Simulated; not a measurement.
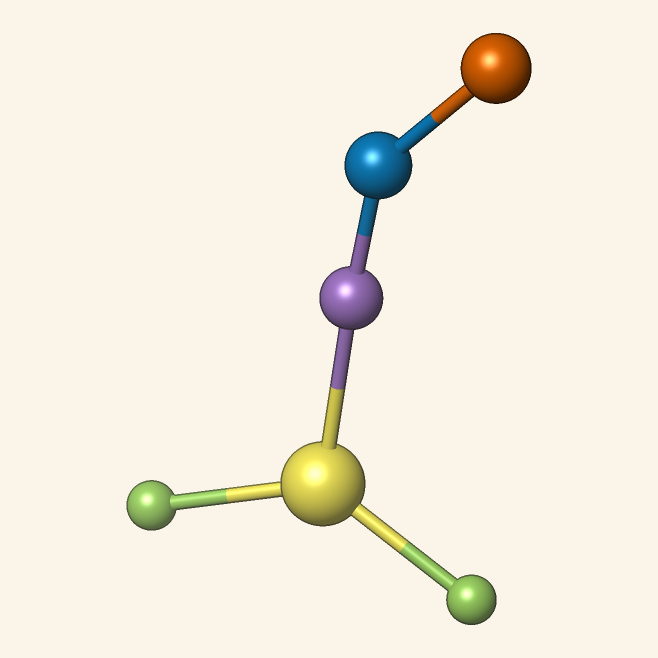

Ball-and-stick drawing of a structure. Every bond is drawn as one stick, whatever its order. Colours: boron orange, carbon blue, oxygen purple, aluminium yellow, hydrogen green.

Which formula does it have?

Answer. CH2AlBO, 6 atoms: 1 carbon, 2 hydrogen, 1 aluminium, 1 boron and 1 oxygen.

How many sets of symmetry-equivalent atoms are there?

Answer. 6: 1 B, 1 C, 1 O, 1 Al, 1 H, 1 H.

The parts below concern this one geometry. Atoms keep their numbers from picture to picture. Computed geometry: PBE0-D4/def2-TZVP optimisation. No frequency run is at hand to confirm it as a minimum.

## Shape

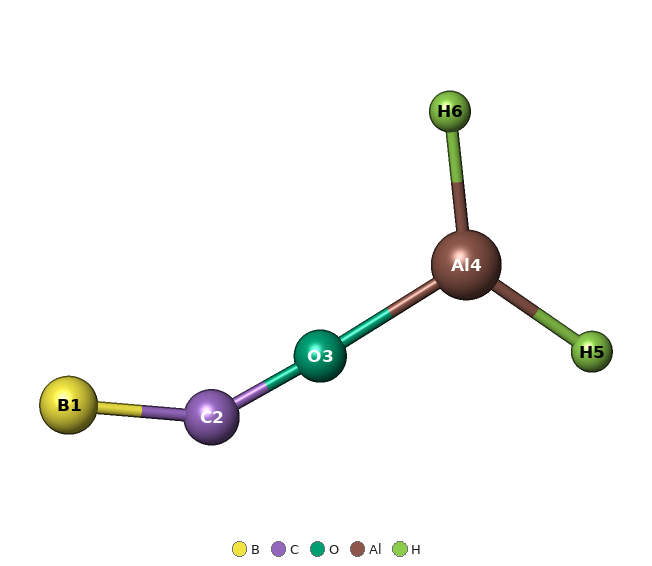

Numbered structure. No frequency run is at hand to confirm it as a minimum.

Which atoms are bonded, and how long are the bonds?

```
  bond  length (Å)
 B1–C2       1.456
 C2–O3       1.247
O3–Al4       1.719
Al4–H5       1.568
Al4–H6       1.568
```

## Dipole moment

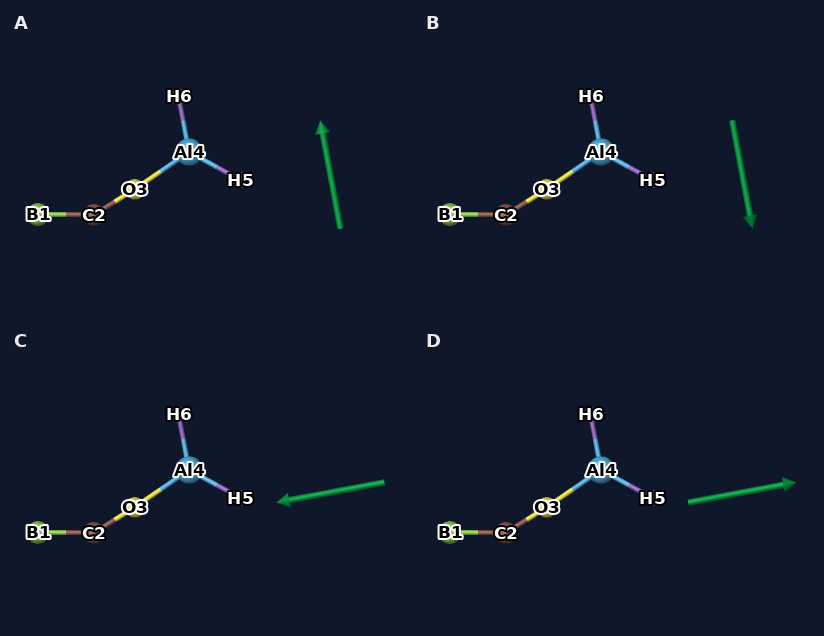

The same molecule four times, each with an arrow. No frequency run is at hand to confirm it as a minimum. Properties computed with RKS PBE0-D4/def2-TZVP.

Which arrow points along the dipole moment, from the negative to the positive end?

Answer. D. The dipole moment is 4.48 D; it points from the side of B1 to the side of H5 (the outermost atoms at the two ends).

## Charges

The questions are on Mulliken charges. No frequency run is at hand to confirm it as a minimum. Level of theory: RKS PBE0-D4/def2-TZVP.

List the Mulliken charges.

```
atom  value (e)
  B1      −0.20
  C2       0.06
  O3      −0.11
 Al4       0.37
  H5      −0.06
  H6      −0.06
```

## Electronic properties

No frequency run is at hand to confirm it as a minimum. Properties computed with RKS PBE0-D4/def2-TZVPP.

What is the HOMO energy (Kohn–Sham orbital)?

Answer. −5.81 eV.

What is the HOMO–LUMO gap?

Answer. 2.03 eV.

Mulliken values depend strongly on the basis set and can even reverse the polarity of a bond.

Wall-clock times with 6 atoms in the input: PBE0-D4/def2-TZVPP, 2.1 s; PBE0-D4/def2-TZVP, 18 s. They ran on 2 threads of Arm Neoverse V2. Launch command: `dft run in.yaml --threads 2 --pin off --events-out ev --progress --plain --max-ram 4352MiB`. The times give a sense of scale, and aren't a controlled comparison. The hosts were shared, and the program was a development build.
